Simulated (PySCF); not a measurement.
```tsv
atom	x (Å)	y (Å)	z (Å)
C	-2.8171	0.3034	1.2575
C	-1.6522	-0.0590	0.3834
C	-1.7278	0.4321	-1.0359
P	-0.4290	-0.9958	1.0709
C	0.7962	-1.1967	-0.3289
C	1.7612	-0.0243	-0.5242
C	2.7981	0.1086	0.5792
O	2.2506	0.1937	1.8664
H	-2.7233	-0.1103	2.2725
H	-3.7619	-0.0651	0.8193
H	-2.9184	1.4005	1.3399
H	-0.8056	0.9369	-1.3606
H	-2.5622	1.1360	-1.1754
H	-1.8872	-0.4068	-1.7355
H	1.3772	-2.1080	-0.1067
H	0.2472	-1.3990	-1.2627
H	1.1958	0.9225	-0.6038
H	2.2972	-0.1335	-1.4835
H	3.4437	-0.7855	0.5852
H	3.4577	0.9720	0.3547
H	1.5918	0.8976	1.8768
```

Geometry: PBE0-D3(BJ)/def2-SVP.

All numbers below come from PySCF, PBE0/def2-SVPD, SCF density, gas phase.

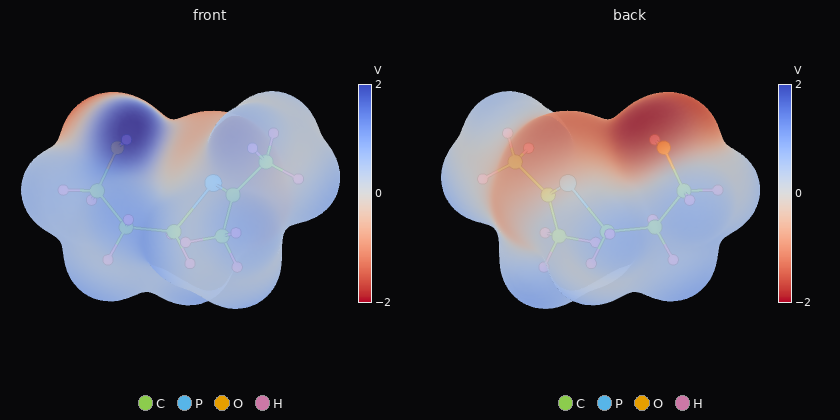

C₆H₁₃OP (SMILES CC(C)=PCCCO). The electrostatic potential painted on the density surface at 0.002 e/bohr³, seen from the front and from behind; the colour scale runs from red (negative) to blue (positive).

Q: Where is the surface potential most negative and most positive?

A: The most negative region (about −1.7 V) lies over O8, the most positive (about +1.9 V) over H21. O8 is a likely acceptor of a hydrogen bond.

Q: What dipole moment does the calculation give?

A: Its dipole moment is 3.12 D.

Timing: the TDDFT PBE0/def2-SVPD run behind this (21 atoms in its input) took 4.6 min of wall time on one thread of Intel Xeon Platinum 8375C, with a peak memory of 1.2 GiB. The host was shared with other jobs, which can slow a run.
